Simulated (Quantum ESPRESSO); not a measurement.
# Mg2SO (invented, alpha-NaFeO2 type): band edges, effective masses and transport, part 4 of 6

Aim: where do the bands of Mg2SO (invented, alpha-NaFeO2 type) have their extrema, how heavy are electrons and holes, and what Seebeck coefficient follows?

Quantum ESPRESSO 7.5; DFT PBE, scalar-relativistic, plane waves, GBRV ultrasoft pseudopotentials.

So far, gap on the ground-state mesh (eV): step 2 (a first look on a coarse mesh) 3.13; step 3 (relaxation) 0.966. The relaxed cell has a = 3.365, c = 16.636 Å (conventional setting).

## (5) Band mesh and path

A mesh of 12×12×12 points at fixed density shows where the extrema lie and feeds the interpolation.

nscf.in

```
&control
  verbosity = 'high'
   calculation = 'nscf'
   prefix = 'x'
   outdir = './tmp'
   pseudo_dir = './pseudo'
/
&system
  nbnd = 26
   ibrav = 0
   nat = 4
   ntyp = 3
   ecutwfc = 45.0
   ecutrho = 270.0
   occupations = 'fixed'
/
&electrons
  diago_full_acc = .true.
  diago_thr_init = 1.0d-9
   conv_thr = 1.0d-12
   mixing_beta = 0.7
   electron_maxstep = 100
/
ATOMIC_SPECIES
 O      15.9990  O.upf
 S      32.0600  S.upf
 Mg     24.3050  Mg.upf
CELL_PARAMETERS angstrom
     1.682589007    0.971443216    5.545207388
    -1.682589007    0.971443216    5.545207388
     0.000000000   -1.942886432    5.545207388
ATOMIC_POSITIONS crystal
 O      0.000000000   0.000000000   0.000000000
 S      0.500000000   0.500000000   0.500000000
 Mg     0.261461713   0.261461713   0.261461713
 Mg     0.738538287   0.738538287   0.738538287
K_POINTS automatic
 12 12 12 0 0 0
```

Launch:

```sh
$ OMP_NUM_THREADS=1 mpirun -n 4 pw.x -nk 4 -in nscf.in > nscf.out
```

The log of the run:

```text
[banner, memory and clock lines left out]
Program PWSCF v.7.5

     Atomic positions and unit cell read from directory:
     ./tmp/x.save/

     Message from routine setup:
     using ibrav=0 with symmetry is DISCOURAGED, use correct ibrav instead

     G-vector sticks info

     bravais-lattice index     =            0
     lattice parameter (alat)  =      11.1035  a.u.
     unit-cell volume          =     366.9958 (a.u.)^3
     number of atoms/cell      =            4
     number of atomic types    =            3
     number of electrons       =        32.00
     number of Kohn-Sham states=           26
     kinetic-energy cutoff     =      45.0000  Ry
     charge density cutoff     =     270.0000  Ry
     Exchange-correlation=  SLA  PW   PBX  PBC
                           (   1   4   3   4   0   0   0)

     celldm(1)=  11.103509  celldm(2)=   0.000000  celldm(3)=   0.000000
     celldm(4)=   0.000000  celldm(5)=   0.000000  celldm(6)=   0.000000

     crystal axes: (cart. coord. in units of alat)
               a(1) = (   0.286363   0.165332   0.943749 )
               a(2) = (  -0.286363   0.165332   0.943749 )
               a(3) = (   0.000000  -0.330663   0.943749 )

     reciprocal axes: (cart. coord. in units 2 pi/alat)
               b(1) = (  1.746037  1.008075  0.353201 )
               b(2) = ( -1.746037  1.008075  0.353201 )
               b(3) = (  0.000000 -2.016149  0.353201 )

     PseudoPot. # 1 for O  read from file:
     ./pseudo/O.upf
     Pseudo is Ultrasoft + core correction, Zval =  6.0
     Using radial grid of  737 points,  5 beta functions with:
                l(1) =   0
                l(2) =   0
                l(3) =   1
                l(4) =   1
                l(5) =   2
     Q(r) pseudized with  8 coefficients,  rinner =    0.900   0.900   0.900
                                                       0.900   0.900

     PseudoPot. # 2 for S  read from file:
     ./pseudo/S.upf
     Pseudo is Ultrasoft + core correction, Zval =  6.0
     Using radial grid of  907 points,  6 beta functions with:
                l(1) =   0
                l(2) =   0
                l(3) =   1
                l(4) =   1
                l(5) =   2
                l(6) =   2
     Q(r) pseudized with  8 coefficients,  rinner =    1.300   1.300   1.300
                                                       1.300   1.300

     PseudoPot. # 3 for Mg read from file:
     ./pseudo/Mg.upf
     Pseudo is Ultrasoft, Zval = 10.0
     Using radial grid of  821 points,  7 beta functions with:
                l(1) =   0
                l(2) =   0
                l(3) =   0
                l(4) =   1
                l(5) =   1
                l(6) =   2
                l(7) =   2
     Q(r) pseudized with  8 coefficients,  rinner =    1.200   1.200   1.200
                                                       1.200   1.200

     atomic species   valence    mass     pseudopotential
     O                 6.00    15.99900     O ( 1.00)
     S                 6.00    32.06000     S ( 1.00)
     Mg               10.00    24.30500     Mg( 1.00)

     12 Sym. Ops., with inversion, found

   Cartesian axes

     site n.     atom                  positions (alat units)
         1        O      tau(   1) = (   0.0000000   0.0000000   0.0000000  )
         2        S      tau(   2) = (   0.0000000   0.0000000   1.4156232  )
         3        Mg     tau(   3) = (  -0.0000000   0.0000000   0.7402625  )
         4        Mg     tau(   4) = (  -0.0000000  -0.0000000   2.0909838  )

   Crystallographic axes

     site n.     atom                  positions (cryst. coord.)
         1        O      tau(   1) = (  0.0000000  0.0000000  0.0000000  )
         2        S      tau(   2) = (  0.5000000  0.5000000  0.5000000  )
         3        Mg     tau(   3) = (  0.2614617  0.2614617  0.2614617  )
         4        Mg     tau(   4) = (  0.7385383  0.7385383  0.7385383  )

     number of k points=   189
                       cart. coord. in units 2pi/alat
        k(    1) = (   0.0000000   0.0000000   0.0000000), wk =   0.0011574
        k(    2) = (   0.0000000  -0.1680125   0.0294334), wk =   0.0069444
        k(    3) = (   0.0000000  -0.3360249   0.0588669), wk =   0.0069444
        k(    4) = (   0.0000000  -0.5040374   0.0883003), wk =   0.0069444
        k(    5) = (   0.0000000  -0.6720498   0.1177338), wk =   0.0069444
        k(    6) = (   0.0000000  -0.8400623   0.1471672), wk =   0.0069444
        [...]

                       cryst. coord.
        k(    1) = (   0.0000000   0.0000000   0.0000000), wk =   0.0011574
        k(    2) = (   0.0000000   0.0000000   0.0833333), wk =   0.0069444
        k(    3) = (   0.0000000   0.0000000   0.1666667), wk =   0.0069444
        k(    4) = (   0.0000000   0.0000000   0.2500000), wk =   0.0069444
        k(    5) = (   0.0000000   0.0000000   0.3333333), wk =   0.0069444
        k(    6) = (   0.0000000   0.0000000   0.4166667), wk =   0.0069444
        [...]

     Dense  grid:    27511 G-vectors     FFT dimensions: (  60,  60,  60)

     Smooth grid:    14985 G-vectors     FFT dimensions: (  48,  48,  48)

     Dynamical RAM for                 wfc:       0.74 MB

     Dynamical RAM for     wfc (w. buffer):       0.74 MB

     Dynamical RAM for           str. fact:       1.26 MB

     Dynamical RAM for           local pot:       0.00 MB

     Dynamical RAM for          nlocal pot:       1.97 MB

     Dynamical RAM for                qrad:       5.28 MB

     Dynamical RAM for          rho,v,vnew:       6.20 MB

     Dynamical RAM for           G-vectors:       1.69 MB

     Dynamical RAM for          h,s,v(r/c):       0.12 MB

     Dynamical RAM for          <psi|beta>:       0.03 MB

     Dynamical RAM for                 psi:       1.48 MB

     Dynamical RAM for                hpsi:       1.48 MB

     Dynamical RAM for                spsi:       1.48 MB

     Dynamical RAM for      wfcinit/wfcrot:       1.50 MB

     Dynamical RAM for           addusdens:      22.04 MB

     Check: negative core charge=   -0.000002

     The potential is recalculated from file :
     ./tmp/x.save/charge-density

     Starting wfcs are   18 randomized atomic wfcs +    8 random wfcs

     Band Structure Calculation
     Davidson diagonalization with overlap

     Computing kpt #:     1  of    48 on this pool

     Computing kpt #:     2  of    48 on this pool

     Computing kpt #:     3  of    48 on this pool

     Computing kpt #:     4  of    48 on this pool

     Computing kpt #:     5  of    48 on this pool

     Computing kpt #:     6  of    48 on this pool

     Computing kpt #:     7  of    48 on this pool

     Computing kpt #:     8  of    48 on this pool

     Computing kpt #:     9  of    48 on this pool

     Computing kpt #:    10  of    48 on this pool

     Computing kpt #:    11  of    48 on this pool

     Computing kpt #:    12  of    48 on this pool

     Computing kpt #:    13  of    48 on this pool

     Computing kpt #:    14  of    48 on this pool

     Computing kpt #:    15  of    48 on this pool

     Computing kpt #:    16  of    48 on this pool

[...]
Computing kpt #:    41  of    48 on this pool

     Computing kpt #:    42  of    48 on this pool

     Computing kpt #:    43  of    48 on this pool

     Computing kpt #:    44  of    48 on this pool

     Computing kpt #:    45  of    48 on this pool

     Computing kpt #:    46  of    48 on this pool

     Computing kpt #:    47  of    48 on this pool

     Computing kpt #:    48  of    48 on this pool

     ethr =  1.00E-09,  avg # of iterations = 30.6

     End of band structure calculation

          k = 0.0000 0.0000 0.0000 (  1889 PWs)   bands (ev):

   -67.2844 -67.2817 -34.0750 -34.0487 -34.0449 -34.0449 -34.0402 -34.0402
   -10.0250  -5.1260   2.0341   5.1382   5.1382   6.4270   8.0189   8.0189
     8.9850  13.8852  16.2979  16.2979  17.3480  17.3937  17.3937  18.0867
    20.3968  21.1876

          k = 0.0000-0.1680 0.0294 (  1867 PWs)   bands (ev):

   -67.2843 -67.2817 -34.0744 -34.0496 -34.0452 -34.0452 -34.0412 -34.0404
    -9.9980  -5.0599   2.1274   4.8824   5.1045   6.3821   7.4903   7.9108
     9.3464  14.3403  15.8816  16.5467  16.7295  17.3689  17.4383  18.1331
    20.4494  21.1742

          k = 0.0000-0.3360 0.0589 (  1865 PWs)   bands (ev):

   -67.2840 -67.2817 -34.0730 -34.0522 -34.0461 -34.0461 -34.0437 -34.0408
    -9.9232  -4.8684   2.3988   4.3093   5.0145   6.2519   6.3613   7.6392
    10.1477  14.5206  15.3223  16.3490  16.9909  17.1819  17.7783  18.2362
    19.3370  21.3135

          k = 0.0000-0.5040 0.0883 (  1872 PWs)   bands (ev):

   -67.2836 -67.2816 -34.0709 -34.0559 -34.0479 -34.0472 -34.0465 -34.0415
    -9.8191  -4.5755   2.8191   3.6949   4.8965   5.1117   6.0309   7.3116
    11.1084  13.7285  14.5454  16.4638  17.0383  17.4067  18.4204  18.8204
    18.8740  21.2434

     [... levels at further points cut ...]
          k = 0.0000 0.0000-0.5298 (  1882 PWs)   bands (ev):

   -67.2842 -67.2819 -34.0712 -34.0525 -34.0446 -34.0446 -34.0405 -34.0405
    -9.9991  -5.2628   3.4043   4.1955   5.1527   5.1527   7.9675   7.9675
    10.9585  14.0144  14.1583  16.5140  16.5140  18.6105  18.7814  18.7814
    18.8721  18.8721

     highest occupied, lowest unoccupied level (ev):     8.0189    8.9850

     XML data file, pseudopotentials, collected wavefunctions
```

Elapsed: 52 s, on 4 MPI ranks of Arm Neoverse V1, shared host; peak memory 0.08 GiB; 3.5 min of CPU time.

This step gave:

| Item | Value |
| --- | --- |
| gap on the band mesh | 0.9662 eV |

## (6) Bands along a path

The levels are followed along a path through the zone.

A path through the symmetry points, for the eye.

bands.in, as its differences from nscf.in of step 5:

```diff
@@ -2,3 +2,3 @@
   verbosity = 'high'
-   calculation = 'nscf'
+   calculation = 'bands'
    prefix = 'x'
@@ -36,3 +36,12 @@
  Mg     0.738538287   0.738538287   0.738538287
-K_POINTS automatic
- 12 12 12 0 0 0
+K_POINTS crystal
+ 59
+   0.000000000  0.000000000  0.000000000 1
+   0.062500000  0.062500000  0.062500000 1
+   0.125000000  0.125000000  0.125000000 1
+   0.187500000  0.187500000  0.187500000 1
+   0.250000000  0.250000000  0.250000000 1
+   0.312500000  0.312500000  0.312500000 1
+   0.375000000  0.375000000  0.375000000 1
+   0.437500000  0.437500000  0.437500000 1
+      [... 51 more points cut here ...]
```

Launch:

```sh
$ OMP_NUM_THREADS=1 mpirun -n 4 pw.x -nk 4 -in bands.in > bands.out
```

The log of the run:

```text
[banner, memory and clock lines left out]
Program PWSCF v.7.5

     Atomic positions and unit cell read from directory:
     ./tmp/x.save/

     Message from routine setup:
     using ibrav=0 with symmetry is DISCOURAGED, use correct ibrav instead

     G-vector sticks info

     bravais-lattice index     =            0
     lattice parameter (alat)  =      11.1035  a.u.
     unit-cell volume          =     366.9958 (a.u.)^3
     number of atoms/cell      =            4
     number of atomic types    =            3
     number of electrons       =        32.00
     number of Kohn-Sham states=           26
     kinetic-energy cutoff     =      45.0000  Ry
     charge density cutoff     =     270.0000  Ry
     Exchange-correlation=  SLA  PW   PBX  PBC
                           (   1   4   3   4   0   0   0)

     celldm(1)=  11.103509  celldm(2)=   0.000000  celldm(3)=   0.000000
     celldm(4)=   0.000000  celldm(5)=   0.000000  celldm(6)=   0.000000

     crystal axes: (cart. coord. in units of alat)
               a(1) = (   0.286363   0.165332   0.943749 )
               a(2) = (  -0.286363   0.165332   0.943749 )
               a(3) = (   0.000000  -0.330663   0.943749 )

     reciprocal axes: (cart. coord. in units 2 pi/alat)
               b(1) = (  1.746037  1.008075  0.353201 )
               b(2) = ( -1.746037  1.008075  0.353201 )
               b(3) = (  0.000000 -2.016149  0.353201 )

     PseudoPot. # 1 for O  read from file:
     ./pseudo/O.upf
     Pseudo is Ultrasoft + core correction, Zval =  6.0
     Using radial grid of  737 points,  5 beta functions with:
                l(1) =   0
                l(2) =   0
                l(3) =   1
                l(4) =   1
                l(5) =   2
     Q(r) pseudized with  8 coefficients,  rinner =    0.900   0.900   0.900
                                                       0.900   0.900

     PseudoPot. # 2 for S  read from file:
     ./pseudo/S.upf
     Pseudo is Ultrasoft + core correction, Zval =  6.0
     Using radial grid of  907 points,  6 beta functions with:
                l(1) =   0
                l(2) =   0
                l(3) =   1
                l(4) =   1
                l(5) =   2
                l(6) =   2
     Q(r) pseudized with  8 coefficients,  rinner =    1.300   1.300   1.300
                                                       1.300   1.300

     PseudoPot. # 3 for Mg read from file:
     ./pseudo/Mg.upf
     Pseudo is Ultrasoft, Zval = 10.0
     Using radial grid of  821 points,  7 beta functions with:
                l(1) =   0
                l(2) =   0
                l(3) =   0
                l(4) =   1
                l(5) =   1
                l(6) =   2
                l(7) =   2
     Q(r) pseudized with  8 coefficients,  rinner =    1.200   1.200   1.200
                                                       1.200   1.200

     atomic species   valence    mass     pseudopotential
     O                 6.00    15.99900     O ( 1.00)
     S                 6.00    32.06000     S ( 1.00)
     Mg               10.00    24.30500     Mg( 1.00)

     12 Sym. Ops., with inversion, found

   Cartesian axes

     site n.     atom                  positions (alat units)
         1        O      tau(   1) = (   0.0000000   0.0000000   0.0000000  )
         2        S      tau(   2) = (   0.0000000   0.0000000   1.4156232  )
         3        Mg     tau(   3) = (  -0.0000000   0.0000000   0.7402625  )
         4        Mg     tau(   4) = (  -0.0000000  -0.0000000   2.0909838  )

   Crystallographic axes

     site n.     atom                  positions (cryst. coord.)
         1        O      tau(   1) = (  0.0000000  0.0000000  0.0000000  )
         2        S      tau(   2) = (  0.5000000  0.5000000  0.5000000  )
         3        Mg     tau(   3) = (  0.2614617  0.2614617  0.2614617  )
         4        Mg     tau(   4) = (  0.7385383  0.7385383  0.7385383  )

     number of k points=    59
                       cart. coord. in units 2pi/alat
        k(    1) = (   0.0000000   0.0000000   0.0000000), wk =   0.0338983
        k(    2) = (   0.0000000   0.0000000   0.0662253), wk =   0.0338983
        k(    3) = (   0.0000000   0.0000000   0.1324505), wk =   0.0338983
        k(    4) = (   0.0000000  -0.0000000   0.1986758), wk =   0.0338983
        k(    5) = (   0.0000000   0.0000000   0.2649010), wk =   0.0338983
        k(    6) = (   0.0000000   0.0000000   0.3311263), wk =   0.0338983
        [...]

                       cryst. coord.
        k(    1) = (   0.0000000   0.0000000   0.0000000), wk =   0.0338983
        k(    2) = (   0.0625000   0.0625000   0.0625000), wk =   0.0338983
        k(    3) = (   0.1250000   0.1250000   0.1250000), wk =   0.0338983
        k(    4) = (   0.1875000   0.1875000   0.1875000), wk =   0.0338983
        k(    5) = (   0.2500000   0.2500000   0.2500000), wk =   0.0338983
        k(    6) = (   0.3125000   0.3125000   0.3125000), wk =   0.0338983
        [...]

     Dense  grid:    27511 G-vectors     FFT dimensions: (  60,  60,  60)

     Smooth grid:    14985 G-vectors     FFT dimensions: (  48,  48,  48)

     Dynamical RAM for                 wfc:       0.74 MB

     Dynamical RAM for     wfc (w. buffer):       0.74 MB

     Dynamical RAM for           str. fact:       1.26 MB

     Dynamical RAM for           local pot:       0.00 MB

     Dynamical RAM for          nlocal pot:       1.97 MB

     Dynamical RAM for                qrad:       5.28 MB

     Dynamical RAM for          rho,v,vnew:       6.20 MB

     Dynamical RAM for           G-vectors:       1.69 MB

     Dynamical RAM for          h,s,v(r/c):       0.12 MB

     Dynamical RAM for          <psi|beta>:       0.03 MB

     Dynamical RAM for                 psi:       1.48 MB

     Dynamical RAM for                hpsi:       1.48 MB

     Dynamical RAM for                spsi:       1.48 MB

     Dynamical RAM for      wfcinit/wfcrot:       1.50 MB

     Dynamical RAM for           addusdens:      22.04 MB

     Check: negative core charge=   -0.000002

     The potential is recalculated from file :
     ./tmp/x.save/charge-density

     Starting wfcs are   18 randomized atomic wfcs +    8 random wfcs

     Band Structure Calculation
     Davidson diagonalization with overlap

     Computing kpt #:     1  of    15 on this pool

     Computing kpt #:     2  of    15 on this pool

     Computing kpt #:     3  of    15 on this pool

     Computing kpt #:     4  of    15 on this pool

     Computing kpt #:     5  of    15 on this pool

     Computing kpt #:     6  of    15 on this pool

     Computing kpt #:     7  of    15 on this pool

     Computing kpt #:     8  of    15 on this pool

     Computing kpt #:     9  of    15 on this pool

     Computing kpt #:    10  of    15 on this pool

     Computing kpt #:    11  of    15 on this pool

     Computing kpt #:    12  of    15 on this pool

     Computing kpt #:    13  of    15 on this pool

     Computing kpt #:    14  of    15 on this pool

     Computing kpt #:    15  of    15 on this pool

     ethr =  1.00E-09,  avg # of iterations = 30.7

     End of band structure calculation

          k = 0.0000 0.0000 0.0000 (  1889 PWs)   bands (ev):

   -67.2844 -67.2817 -34.0750 -34.0487 -34.0449 -34.0449 -34.0402 -34.0402
   -10.0250  -5.1260   2.0341   5.1382   5.1382   6.4270   8.0189   8.0189
     8.9850  13.8852  16.2979  16.2979  17.3480  17.3937  17.3937  18.0867
    20.3968  21.1876

          k = 0.0000 0.0000 0.0662 (  1871 PWs)   bands (ev):

   -67.2844 -67.2817 -34.0748 -34.0488 -34.0449 -34.0449 -34.0402 -34.0402
   -10.0241  -5.1313   2.0648   5.1388   5.1388   6.3398   8.0169   8.0169
     9.0720  13.8914  16.3054  16.3054  17.0592  17.4195  17.4195  18.2749
    20.4677  21.0906

          k = 0.0000 0.0000 0.1325 (  1877 PWs)   bands (ev):

   -67.2843 -67.2818 -34.0745 -34.0492 -34.0448 -34.0448 -34.0403 -34.0403
   -10.0213  -5.1465   2.1557   5.1403   5.1403   6.1082   8.0113   8.0113
     9.3024  13.9092  16.3268  16.3268  16.5344  17.4961  17.4961  18.5095
    20.6462  20.8438

          k = 0.0000-0.0000 0.1987 (  1874 PWs)   bands (ev):

   -67.2843 -67.2818 -34.0739 -34.0497 -34.0448 -34.0448 -34.0403 -34.0403
   -10.0171  -5.1690   2.3031   5.1426   5.1426   5.7884   8.0030   8.0030
     9.6182  13.9363  15.9722  16.3597  16.3597  17.6216  17.6216  18.6389
    20.5215  20.5215

     [... levels at further points cut ...]
          k = 0.0000 0.0000 0.0000 (  1889 PWs)   bands (ev):

   -67.2844 -67.2817 -34.0750 -34.0487 -34.0449 -34.0449 -34.0402 -34.0402
   -10.0250  -5.1260   2.0341   5.1382   5.1382   6.4270   8.0189   8.0189
     8.9850  13.8852  16.2979  16.2979  17.3480  17.3937  17.3937  18.0867
    20.3968  21.1876

     XML data file, pseudopotentials, collected wavefunctions
```

Wall time 17 s (4 MPI ranks); peak memory 0.08 GiB.

The electronic bands at the labelled points (eV, zero at the Fermi or highest occupied level of the dense run; v1 is the highest filled band, c1 the lowest empty one):

| point | v4 | v3 | v2 | v1 | c1 | c2 | c3 |
| --- | --- | --- | --- | --- | --- | --- | --- |
| Γ | -2.88 | -1.59 | 0.00 | 0.00 | 0.97 | 5.87 | 8.28 |
| T | -2.87 | -2.87 | -0.05 | -0.05 | 2.94 | 6.00 | 6.14 |
| H2 | -4.25 | -3.65 | -2.73 | -2.29 | 4.44 | 5.57 | 5.65 |
| jump to H0 | -4.25 | -3.65 | -2.73 | -2.29 | 4.44 | 5.57 | 5.65 |
| L | -3.55 | -3.34 | -3.17 | -1.26 | 4.42 | 5.39 | 5.42 |
| Γ | -2.88 | -1.59 | 0.00 | 0.00 | 0.97 | 5.87 | 8.28 |
| S0 | -4.50 | -3.65 | -2.77 | -2.31 | 4.54 | 5.53 | 5.68 |
| jump to S2 | -4.50 | -3.65 | -2.77 | -2.31 | 4.54 | 5.53 | 5.68 |
| F | -3.40 | -2.96 | -1.92 | -1.14 | 2.91 | 4.56 | 4.71 |
| Γ | -2.88 | -1.59 | 0.00 | 0.00 | 0.97 | 5.87 | 8.28 |

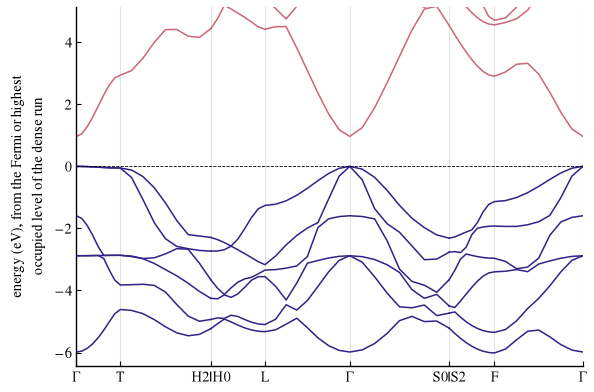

Electronic bands along the path; lines of filled and empty bands in two colours.

On this path the gap is direct, 0.97 eV, with the valence top at Γ and the conduction bottom at Γ.

[end of part 4 of 6]

[Launcher and loader lines and one remark on files are left out of these logs.]

[Logs are printed without paths, hosts, clocks, repeated set-up lines and the standing remarks that a program may print on its own settings, such as how far it seeks lower states.]

[Hosts, paths, dates, database ids (printed as entryN), source tags and the programs' standing remarks are cut or masked in the printed files.]
